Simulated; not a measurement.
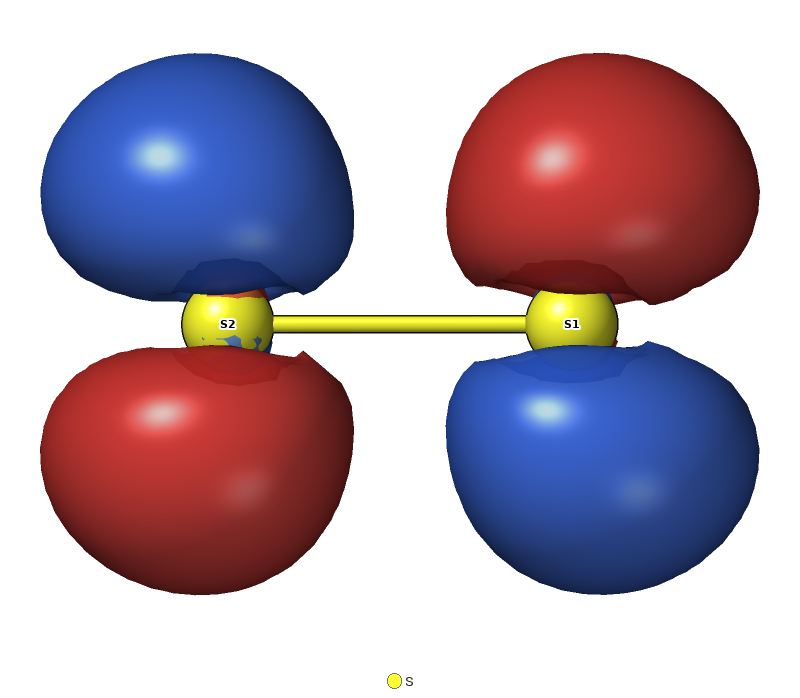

The picture shows: S₂ (SMILES S=S) (triplet). The HOMO (α) at ±0.15 Å⁻³ᐟ² (blue and red are the two phases), seen from one side.

Geometry: PBE-D3(BJ)/def2-SVP.

The calculation used isolated molecule in a Gaussian basis; Kohn-Sham density functional theory, functional PBE0.

```xyz
2

S     0.0000    0.0000   -0.9651
S     0.0000    0.0000    0.9651
```

Question: What is the character of this orbital?

Answer: By Hirshfeld shares it lies mainly on S1 (about 50 %) and S2 (about 50 %); it is gerade (even under inversion); π-antibonding (π*) across S1–S2. It is one of a degenerate set, so its orientation is arbitrary. Its energy is −7.24 eV.

The run behind this (2 atoms in its input) took 2.3 s of wall time on one thread of Arm Neoverse V2. The host was shared, and the program was a development build.
